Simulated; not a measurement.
## Geometry relaxation, with input and output: CH$_{8}$O$_{6}$ (part 2 of 2)

The same run, continued: CH$_{8}$O$_{6}$ (disordered cell, 15 atoms in the cell); DFT PBE, scalar-relativistic, plane waves, PAW, no spin polarisation; cutoff 420 eV, 1×1×1 k-mesh, Fermi–Dirac smearing of 0.05 eV. It belongs to a series of runs on one base structure; here: start relaxed.

Geometry of the input (Å; fractional positions):
```
5.7083  0.0000  0.0000
0.0000  5.7083  0.0000
0.0000  0.0000  5.7083
O  0.2730  0.1095  0.1806
H  0.2181  0.0002  0.0629
H  0.1362  0.1387  0.2766
O  0.1253  0.7132  0.5504
H  0.0645  0.8709  0.5645
H  0.0269  0.6416  0.4321
O  0.6844  0.5983  0.4901
H  0.7485  0.4429  0.4669
H  0.5797  0.6198  0.3583
O  0.5822  0.8444  0.9252
H  0.4889  0.8092  0.7879
H  0.6646  0.9867  0.8834
C  0.1895  0.3598  0.8360
O  0.2241  0.5009  0.9827
O  0.1550  0.2186  0.6893
```

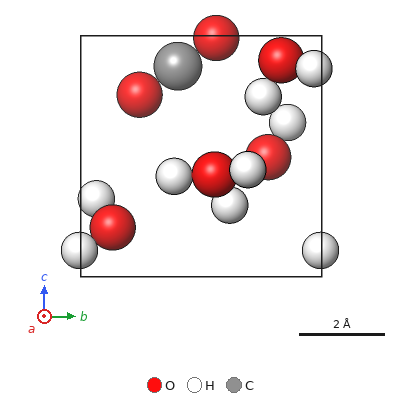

The geometry at step 7 of the log (spheres-only view of the cell of the calculation, along the a axis; bonded neighbours outside the cell are drawn too).

Output, continued:
```
--- Relaxed structure (13 steps of the walk, 13 accepted, 0 SCFs on fresh bases) ---
  F+E_penalty+E_count = -3783.20386497 eV   max|allowed force component| = 2.052e-1 eV/Å
  atoms:
    - { symbol: O, position: [0.3881057268309459, 0.1250310658917177, 0.24990117033823792] }
    - { symbol: H, position: [0.4409915326887715, 0.026681053473438285, 0.12045818932294401] }
    - { symbol: H, position: [0.2832957985430152, 0.022322111813097713, 0.34014249219349124] }
    - { symbol: O, position: [0.10418397496553493, 0.8025573036600627, 0.5026577203867527] }
    - { symbol: H, position: [0.058920425096035296, 0.8524513122330398, 0.6587837313652741] }
    - { symbol: H, position: [-0.028923989782242244, 0.7102061560625351, 0.44299569147719564] }
    - { symbol: O, position: [0.6797147233701021, 0.5491065469310472, 0.3404926476301183] }
    - { symbol: H, position: [0.590083197025266, 0.4014637647793676, 0.33395479537457196] }
    - { symbol: H, position: [0.6344953785194687, 0.6319156433559794, 0.1970998115412442] }
    - { symbol: O, position: [0.591145064668096, 0.8439153940166518, 0.881501560221098] }
    - { symbol: H, position: [0.5322716680324623, 0.7845573674507602, 0.7314732915465568] }
    - { symbol: H, position: [0.7066389386452637, 0.9618637252143258, 0.8398195385447256] }
    - { symbol: C, position: [0.061165986130554094, 0.38001389896799725, 0.9509537315876035] }
    - { symbol: O, position: [0.15154890794719392, 0.5512395131614265, 1.0166993838445098] }
    - { symbol: O, position: [-0.03273423268046752, 0.211254842988553, 0.8801121446256768] }
```

Trajectory as extended XYZ (Å, eV, eV/Å), 13 frames, from step=1 to step=13:
```
15
Lattice="5.7083 0.0000 0.0000 0.0000 5.7083 0.0000 0.0000 0.0000 5.7083" Properties=species:S:1:pos:R:3:forces:R:3 step=1 energy=-3781.34148
O     1.5585    0.6248    1.0309   -0.1763  -0.5215   0.4366
H     1.2450    0.0014    0.3593    0.3244  -0.4728   0.1699
H     0.7773    0.7915    1.5787    0.1068   0.0219   0.0818
O     0.7154    4.0710    3.1417    0.6438   0.4227  -0.1036
H     0.3679    4.9714    3.2223   -0.0252  -0.3284  -0.0034
H     0.1536    3.6625    2.4667   -0.1382   0.3347   0.0823
O     3.9069    3.4154    2.7979   -0.1837  -0.3821  -0.3804
H     4.2724    2.5283    2.6649   -0.2544  -0.0916   0.0605
H     3.3093    3.5377    2.0455   -0.2036   0.0131  -0.2087
O     3.3234    4.8199    5.2814    0.0822   0.1849   0.1879
H     2.7907    4.6189    4.4978    0.1222  -0.2509  -0.2480
H     3.7936    5.6324    5.0429   -0.0215  -0.0455  -0.0056
C     1.0819    2.0536    4.7721    0.2528   1.2884   0.8959
O     1.2790    2.8593    5.6095   -0.4162  -0.6256  -1.4773
O     0.8848    1.2479    3.9347   -0.1134   0.4526   0.5115
15
Lattice="5.7083 0.0000 0.0000 0.0000 5.7083 0.0000 0.0000 0.0000 5.7083" Properties=species:S:1:pos:R:3:forces:R:3 step=2 energy=-3781.77558
O     1.5737    0.5479    1.1038   -0.2532   0.0900  -0.0655
H     1.3161   -0.1443    0.4678    0.3475  -0.0999   0.3114
H     0.7641    0.7569    1.5964    0.1586  -0.1124   0.0181
O     0.8462    4.1509    3.0412   -0.9532   0.6528  -0.3298
H     0.3775    4.9850    3.2830    0.5686  -0.7926  -0.0695
H     0.1502    3.7180    2.4921    0.3686   0.3360   0.3883
O     3.8593    3.3729    2.7146    0.2233  -0.3906  -0.1588
H     4.1670    2.4551    2.6388   -0.2819   0.0510   0.0106
H     3.2575    3.4932    1.9640   -0.1323   0.0446  -0.1599
O     3.3110    4.8432    5.2968   -0.1501  -0.1123  -0.4744
H     2.8804    4.5449    4.4650    0.3902  -0.0123   0.2839
H     3.7957    5.6377    5.0302   -0.0019   0.0031   0.0133
C     1.0557    2.1609    4.7870    0.0317   0.1008  -0.0006
O     1.2646    3.0002    5.5669   -0.1454  -0.1091  -0.0785
O     0.8409    1.3137    3.9987   -0.1704   0.3511   0.3110
15
Lattice="5.7083 0.0000 0.0000 0.0000 5.7083 0.0000 0.0000 0.0000 5.7083" Properties=species:S:1:pos:R:3:forces:R:3 step=3 energy=-3782.02592
O     1.5953    0.6178    1.0956   -0.7134  -0.8547  -0.3835
H     1.4555   -0.2262    0.5794    0.5455   0.8755   0.7124
H     0.7798    0.6969    1.6308    0.5302  -0.0847  -0.1310
O     0.8516    4.1798    2.9939   -0.8339   0.6472  -0.1984
H     0.4031    4.9841    3.3381    0.5310  -0.5647  -0.0310
H     0.1045    3.7736    2.4992    0.2142   0.0903   0.2354
O     3.8766    3.3253    2.6488    0.1775  -0.6687  -0.2055
H     4.0521    2.3632    2.6048   -0.2993   0.4586  -0.0008
H     3.2443    3.4918    1.9282   -0.0073  -0.0072  -0.0364
O     3.3219    4.8426    5.2706   -0.1551  -0.2063  -0.5681
H     2.9896    4.4874    4.4133    0.3376   0.0757   0.4011
H     3.7961    5.6478    5.0172    0.0063   0.0219   0.0302
C     0.9994    2.2199    4.8114   -0.0203  -0.1167  -0.0638
O     1.2324    3.0574    5.5846   -0.1287   0.0568  -0.0029
O     0.7578    1.3746    4.0305   -0.1845   0.2770   0.2423
15
Lattice="5.7083 0.0000 0.0000 0.0000 5.7083 0.0000 0.0000 0.0000 5.7083" Properties=species:S:1:pos:R:3:forces:R:3 step=4 energy=-3782.26176
O     1.7459    0.6714    1.1271   -0.7011  -0.8722  -0.2795
H     1.6466   -0.1866    0.6230    0.5177   0.8912   0.6285
H     0.9570    0.6779    1.7106    0.6107  -0.0538  -0.1800
O     0.8139    4.2135    2.9838   -0.8319   0.6660  -0.1274
H     0.3700    4.9908    3.3909    0.5060  -0.5299  -0.0463
H     0.0481    3.8132    2.5115    0.1765   0.0333   0.1717
O     3.8472    3.2865    2.5616    0.1655  -0.6248  -0.1679
H     3.9690    2.3155    2.5151   -0.2748   0.4820  -0.0207
H     3.2258    3.4882    1.8395    0.0416  -0.0251  -0.0128
O     3.3457    4.7899    5.2353   -0.1974  -0.1937  -0.5461
H     3.0285    4.4334    4.3730    0.2901   0.0728   0.3729
H     3.8249    5.5952    4.9903    0.0125   0.0166   0.0419
C     0.8824    2.2515    4.8642    0.0355  -0.0750  -0.0346
O     1.1418    3.0992    5.6175   -0.1709   0.0304   0.0009
O     0.6130    1.3965    4.1029   -0.1798   0.1822   0.1992
15
Lattice="5.7083 0.0000 0.0000 0.0000 5.7083 0.0000 0.0000 0.0000 5.7083" Properties=species:S:1:pos:R:3:forces:R:3 step=5 energy=-3782.50969
O     1.7903    0.7231    1.1119   -0.5437  -0.6515   0.2048
H     1.8283   -0.1720    0.6911    0.3125   0.6012   0.1932
H     1.0686    0.6077    1.7720    0.6387   0.0153  -0.2981
O     0.7876    4.2757    2.9093   -0.8014   0.6669   0.1936
H     0.3705    4.9672    3.4729    0.5230  -0.4797  -0.1952
H    -0.0178    3.8475    2.5385    0.1296  -0.0046  -0.0103
O     3.8619    3.2425    2.5088    0.0547  -0.3051  -0.0727
H     3.8724    2.2688    2.4848   -0.1759   0.2121  -0.0506
H     3.2417    3.4909    1.8002    0.0567  -0.0322  -0.0204
O     3.3288    4.7734    5.1992   -0.0042  -0.0314  -0.2708
H     3.1033    4.3962    4.3244    0.0995  -0.0320   0.1294
H     3.8235    5.5802    4.9870    0.0022  -0.0268   0.0625
C     0.8048    2.2803    4.8843    0.0618  -0.1193   0.0640
O     1.0665    3.1432    5.6203   -0.1827   0.0209  -0.0560
O     0.5294    1.4114    4.1415   -0.1713   0.1676   0.1247
15
Lattice="5.7083 0.0000 0.0000 0.0000 5.7083 0.0000 0.0000 0.0000 5.7083" Properties=species:S:1:pos:R:3:forces:R:3 step=6 energy=-3782.70001
O     1.8749    0.7544    1.1323   -0.6196  -0.3835   0.6742
H     1.9883   -0.0953    0.6551    0.2364   0.1932   0.0030
H     1.2220    0.5031    1.8406    0.7217   0.0749  -0.6185
O     0.7301    4.3554    2.8441   -0.9263   0.9696   0.9753
H     0.3666    4.9325    3.5774    0.6910  -0.7601  -0.8546
H    -0.0950    3.9096    2.5413    0.1089  -0.0258  -0.1026
O     3.8509    3.1993    2.4622   -0.0056  -0.0789  -0.0472
H     3.7716    2.2305    2.4410   -0.1367   0.0777  -0.0847
H     3.2636    3.4974    1.7432    0.0698  -0.0540   0.0216
O     3.3398    4.7502    5.1684    0.0514   0.1161  -0.0136
H     3.1586    4.3564    4.2962    0.0161  -0.1144  -0.1091
H     3.8473    5.5535    4.9710    0.0205  -0.0541   0.0375
C     0.7200    2.2972    4.9269    0.0512  -0.1246   0.1180
O     0.9999    3.1731    5.6420   -0.1633   0.0214  -0.1201
O     0.4213    1.4187    4.2046   -0.1160   0.1420   0.1206
15
Lattice="5.7083 0.0000 0.0000 0.0000 5.7083 0.0000 0.0000 0.0000 5.7083" Properties=species:S:1:pos:R:3:forces:R:3 step=7 energy=-3782.88568
O     1.9336    0.7598    1.1694   -0.2816  -0.5014   0.4345
H     2.1686   -0.0280    0.6248    0.0320   0.2986   0.0933
H     1.3184    0.3723    1.8479    0.4848   0.0513  -0.4888
O     0.6566    4.4418    2.8338   -0.4921   0.6455   0.8408
H     0.3374    4.8999    3.6537    0.4631  -0.4359  -0.7541
H    -0.1458    3.9588    2.5381   -0.0260  -0.0493  -0.1039
O     3.8276    3.1742    2.4241   -0.0365   0.0983  -0.0750
H     3.6696    2.2161    2.3790   -0.1489  -0.0145  -0.0995
H     3.2802    3.5303    1.6979    0.0890  -0.0916   0.0839
O     3.3645    4.7514    5.1277    0.0969   0.1968   0.1071
H     3.2183    4.3239    4.2658   -0.0406  -0.1211  -0.1801
H     3.9200    5.5234    4.9297    0.0286  -0.0761   0.0066
C     0.6445    2.3036    4.9879    0.0083  -0.2141   0.0980
O     0.9464    3.2117    5.6548   -0.1251  -0.0563  -0.1421
O     0.3198    1.3968    4.3117   -0.0536   0.2705   0.1784
15
Lattice="5.7083 0.0000 0.0000 0.0000 5.7083 0.0000 0.0000 0.0000 5.7083" Properties=species:S:1:pos:R:3:forces:R:3 step=8 energy=-3783.01994
O     2.0593    0.7247    1.2818   -0.2895  -1.2389  -0.2985
H     2.3187    0.0550    0.5713   -0.1767   0.7861   0.8195
H     1.4060    0.1987    1.8369    0.6562   0.3298  -0.4770
O     0.6034    4.4988    2.8143   -0.1605   0.2741   0.3215
H     0.3434    4.9172    3.6574    0.1764  -0.1227  -0.2708
H    -0.1940    3.9953    2.5419   -0.0520  -0.0566  -0.0674
O     3.7871    3.1566    2.3827   -0.1636  -0.0268  -0.1887
H     3.5189    2.2163    2.3087   -0.0763   0.1917  -0.0912
H     3.2875    3.5867    1.6574    0.1431  -0.1426   0.2017
O     3.3938    4.7832    5.0779    0.2714   0.3440  -0.0539
H     3.2379    4.3189    4.2326   -0.0269  -0.0343  -0.0842
H     4.0402    5.4853    4.8606   -0.2078  -0.2716   0.0649
C     0.5605    2.2951    5.0769    0.1973   0.4211   0.4789
O     0.9145    3.2083    5.7046    0.0733   0.2668   0.0875
O     0.1825    1.3959    4.4413   -0.3642  -0.7203  -0.4423
15
Lattice="5.7083 0.0000 0.0000 0.0000 5.7083 0.0000 0.0000 0.0000 5.7083" Properties=species:S:1:pos:R:3:forces:R:3 step=9 energy=-3783.03151
O     2.1170    0.6893    1.3138   -0.0804  -0.9206  -0.3193
H     2.4226    0.0790    0.5794   -0.1497   0.5883   0.5721
H     1.4876    0.1029    1.8210    0.3418   0.3346  -0.2181
O     0.5758    4.5198    2.7950   -0.0840   0.0035  -0.0517
H     0.3655    4.9097    3.6556    0.0471   0.0562   0.0607
H    -0.2264    4.0090    2.5464    0.0274  -0.0075  -0.0239
O     3.7465    3.1559    2.3554   -0.2028  -0.0489  -0.2424
H     3.4070    2.2404    2.2301    0.0062   0.2012  -0.0215
H     3.2914    3.6536    1.6445    0.1376  -0.1477   0.1859
O     3.4309    4.8125    5.0436    0.1760   0.1688  -0.1555
H     3.2349    4.3464    4.2041    0.0159   0.0213   0.0533
H     4.1057    5.4785    4.8077   -0.1703  -0.1500   0.0691
C     0.5132    2.2848    5.1607   -0.8840  -1.9529  -0.9924
O     0.9153    3.2426    5.7087   -0.3713  -0.9202  -0.5658
O     0.0728    1.3117    4.5804    1.1907   2.7737   1.6493
15
Lattice="5.7083 0.0000 0.0000 0.0000 5.7083 0.0000 0.0000 0.0000 5.7083" Properties=species:S:1:pos:R:3:forces:R:3 step=10 energy=-3783.15485
O     2.1718    0.6687    1.3419   -0.0706  -0.5609  -0.2176
H     2.5053    0.1145    0.5901   -0.0628   0.3052   0.2697
H     1.5302    0.0551    1.7869    0.1941   0.2570  -0.0147
O     0.5663    4.5133    2.7687   -0.1570   0.0580   0.0862
H     0.3918    4.8884    3.6472    0.0621  -0.0192  -0.0633
H    -0.2526    4.0196    2.5377    0.0812   0.0065  -0.0200
O     3.7021    3.1888    2.3064   -0.0669   0.0303  -0.1641
H     3.3182    2.2991    2.1499   -0.0119   0.0114   0.0264
H     3.2940    3.7264    1.6001    0.0761  -0.0751   0.0936
O     3.4698    4.8422    5.0192    0.0170   0.0346  -0.0936
H     3.2574    4.3892    4.1777   -0.0140  -0.0154   0.0413
H     4.1451    5.5012    4.7832   -0.0332  -0.0095   0.0349
C     0.4629    2.2066    5.2504   -0.0754  -0.1121   0.0969
O     0.9018    3.1707    5.7378    0.0076  -0.0509  -0.1032
O    -0.0042    1.2522    4.7491    0.0537   0.1398   0.0277
15
Lattice="5.7083 0.0000 0.0000 0.0000 5.7083 0.0000 0.0000 0.0000 5.7083" Properties=species:S:1:pos:R:3:forces:R:3 step=11 energy=-3783.17800
O     2.1993    0.6832    1.3701   -0.0504  -0.2865  -0.1112
H     2.5092    0.1245    0.6191   -0.0276   0.1690   0.1491
H     1.5710    0.0847    1.8453    0.1066   0.1333  -0.0191
O     0.5728    4.5581    2.7931   -0.1009   0.0155   0.0748
H     0.3776    4.8928    3.6830    0.0324  -0.0134  -0.0469
H    -0.2208    4.0399    2.5328    0.0524  -0.0001   0.0011
O     3.7531    3.1704    2.1916   -0.0580   0.0377  -0.1610
H     3.3182    2.2962    2.0751    0.0166   0.0460   0.0014
H     3.4087    3.6921    1.4399    0.0604  -0.0953   0.1067
O     3.4258    4.8310    5.0172    0.0177  -0.0017  -0.0675
H     3.1971    4.4043    4.1671   -0.0106   0.0087   0.0378
H     4.1061    5.4884    4.7927   -0.0219  -0.0045   0.0158
C     0.4226    2.1863    5.3121   -0.0404  -0.0255   0.1352
O     0.8895    3.1552    5.7630   -0.0123  -0.0572  -0.1084
O    -0.0703    1.2291    4.8441    0.0362   0.0741  -0.0079
15
Lattice="5.7083 0.0000 0.0000 0.0000 5.7083 0.0000 0.0000 0.0000 5.7083" Properties=species:S:1:pos:R:3:forces:R:3 step=12 energy=-3783.19520
O     2.2042    0.6997    1.3953   -0.0164   0.0311   0.0652
H     2.5139    0.1454    0.6510    0.0142  -0.0430  -0.0455
H     1.6072    0.0992    1.8994    0.0015   0.0316  -0.0133
O     0.5852    4.5845    2.8455   -0.0997  -0.0601   0.0647
H     0.3496    4.8985    3.7335    0.0198  -0.0327  -0.0700
H    -0.1694    4.0222    2.5567    0.0675   0.0816   0.0067
O     3.8352    3.1405    2.0412   -0.1253  -0.1154  -0.0979
H     3.3387    2.2888    1.9770    0.1039   0.1925  -0.0109
H     3.5103    3.6563    1.2773    0.0535  -0.0861   0.0674
O     3.3937    4.8188    5.0200   -0.0200  -0.0483  -0.1144
H     3.1248    4.4374    4.1594    0.0022   0.0488   0.1200
H     4.0646    5.4867    4.8005    0.0085   0.0115   0.0003
C     0.3749    2.1816    5.3709   -0.0144   0.0606   0.1615
O     0.8619    3.1645    5.7693   -0.0337  -0.1445  -0.1123
O    -0.1350    1.2121    4.9493    0.0385   0.0725  -0.0215
15
Lattice="5.7083 0.0000 0.0000 0.0000 5.7083 0.0000 0.0000 0.0000 5.7083" Properties=species:S:1:pos:R:3:forces:R:3 step=13 energy=-3783.20386
O     2.2154    0.7137    1.4265   -0.0134   0.1697   0.0910
H     2.5173    0.1523    0.6876    0.0385  -0.1367  -0.0872
H     1.6171    0.1274    1.9416   -0.0176  -0.0457  -0.0007
O     0.5947    4.5812    2.8693   -0.0960  -0.0452   0.0213
H     0.3363    4.8660    3.7605   -0.0203  -0.0299  -0.0680
H    -0.1651    4.0540    2.5287    0.1008   0.0512   0.0832
O     3.8800    3.1344    1.9436   -0.0403  -0.0285  -0.2052
H     3.3684    2.2917    1.9063    0.0511   0.1531  -0.0034
H     3.6219    3.6071    1.1251   -0.0097  -0.0866   0.1681
O     3.3744    4.8173    5.0318   -0.0618  -0.0834  -0.1952
H     3.0383    4.4785    4.1754    0.0516   0.0627   0.1972
H     4.0337    5.4906    4.7939    0.0075   0.0169   0.0056
C     0.3492    2.1692    5.4283   -0.0120   0.0416   0.1235
O     0.8651    3.1466    5.8036   -0.0547  -0.1442  -0.1349
O    -0.1869    1.2059    5.0239    0.0761   0.1051   0.0048
```

Key numbers:

```csv
quantity,value
outcome,converged
electrons treated,48
free energy,−3783.2039 eV
Fermi energy,−0.427 eV
final volume,186.00 Å³
largest force (length of the vector) at the end,0.221 eV/Å
wall time,15 s
peak memory,0.3 GiB
```

The input asks for low accuracy. The k-point mesh may be coarse for a cell of this size, so the results may not be converged.

Hardware used: one thread of Arm Neoverse V1. The host was shared, and the program was a development build.
